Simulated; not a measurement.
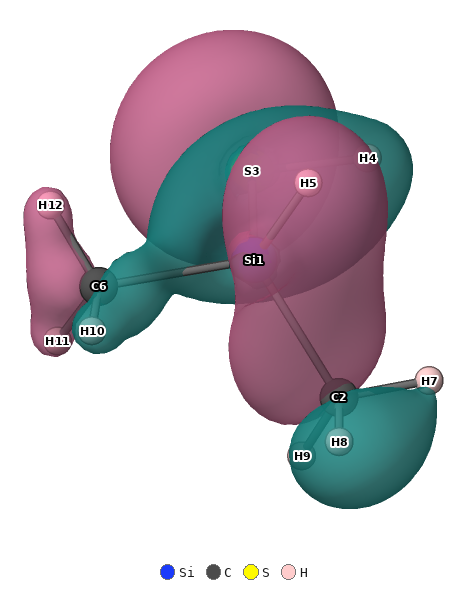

The picture shows: C₂H₈SSi. The HOMO−1 at ±0.08 Å⁻³ᐟ² (teal and pink are the two phases), seen at a tilt.

The reactant side of a reaction path; geometry: PBE0-D4/def2-TZVP.

Method: RKS PBE0-D4/def2-TZVPP.

```yaml
atoms:
  - { symbol: Si, position_ang: [-0.3484, 0.3730, -0.0128] }
  - { symbol: C, position_ang: [1.5147, 0.4707, -0.0624] }
  - { symbol: S, position_ang: [-1.1738, 0.2501, -1.9940] }
  - { symbol: H, position_ang: [-0.6734, 1.4280, -2.4017] }
  - { symbol: H, position_ang: [-0.8782, 1.5921, 0.6600] }
  - { symbol: C, position_ang: [-0.9457, -1.1595, 0.8662] }
  - { symbol: H, position_ang: [1.8482, 1.3563, -0.6082] }
  - { symbol: H, position_ang: [1.9207, 0.5283, 0.9519] }
  - { symbol: H, position_ang: [1.9352, -0.4093, -0.5544] }
  - { symbol: H, position_ang: [-0.5779, -1.1725, 1.8955] }
  - { symbol: H, position_ang: [-0.5847, -2.0607, 0.3648] }
  - { symbol: H, position_ang: [-2.0366, -1.1965, 0.8949] }
```

Q: What is the character of this orbital?

A: It lies mainly on S3 (about 55 %), Si1 (about 20 %), C2 (about 10 %) and H5 (about 5 %). Its energy is −8.77 eV.

Time and hardware: a run of the PBE0-D4/def2-TZVPP calculation behind this (12 atoms in its input) took 2.2 s of wall time on 4 threads of Intel Xeon Platinum 8488C. Launch command: `dft run in.yaml --threads 4 --pin off --events-out ev --progress --plain --max-ram 9574MiB`. The host was shared with other jobs. The program was a development build.
